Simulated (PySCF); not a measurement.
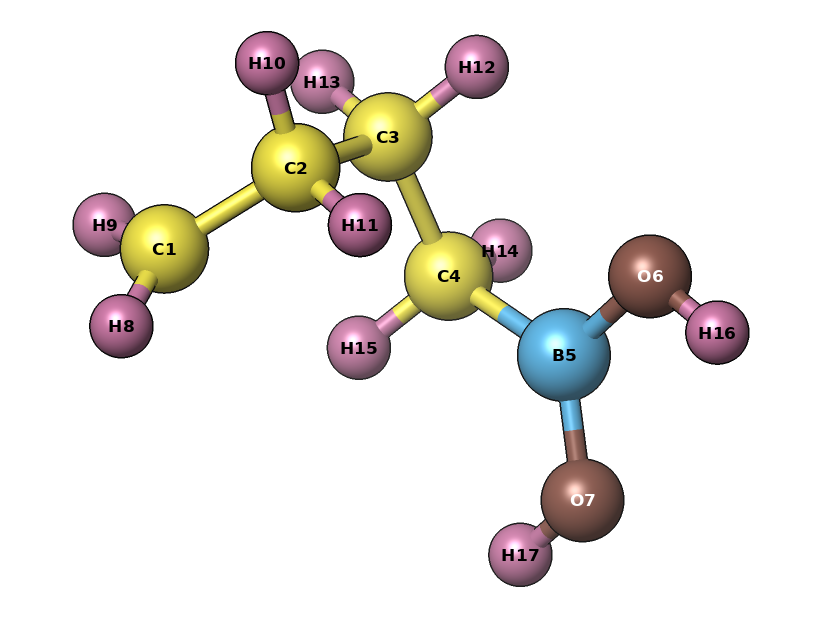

The species is neutral and a spin doublet. Computed geometry: GFN2-xTB optimisation. No frequency run is at hand to confirm it as a minimum. Level of theory: UKS B3LYP, pcH-1 on B C H O, non-relativistic (PySCF 2.14.0).

Give the isotropic hyperfine couplings (Fermi-contact term alone) of C1, C2, C3, C4, B5, O6, O7, H8, H9, H10, H11, H12, H13, H14, H15, H16, H17.

| atom | isotope | a_iso (MHz) |
| --- | --- | --- |
| C1 | 13C | 88.9 |
| C2 | 13C | −33.5 |
| C3 | 13C | 29.0 |
| C4 | 13C | 0.4 |
| B5 | 11B | 0.4 |
| O6 | 17O | −0.2 |
| O7 | 17O | 0.0 |
| H8 | 1H | −63.5 |
| H9 | 1H | −62.0 |
| H10 | 1H | 161.1 |
| H11 | 1H | 25.7 |
| H12 | 1H | −2.1 |
| H13 | 1H | −2.3 |
| H14 | 1H | −1.2 |
| H15 | 1H | 1.5 |
| H16 | 1H | 0.1 |
| H17 | 1H | 0.0 |

The geometry is semi-empirical. Around B such bond lengths and angles can be off by a tenth of an ångström or more and by several degrees, and values that hang on the shape move with them.

Timing: the PySCF run behind this (17 atoms in its input) took 59 s of wall time on one thread of Arm Neoverse V2, with a peak memory of 0.97 GiB. The host was shared with other jobs.
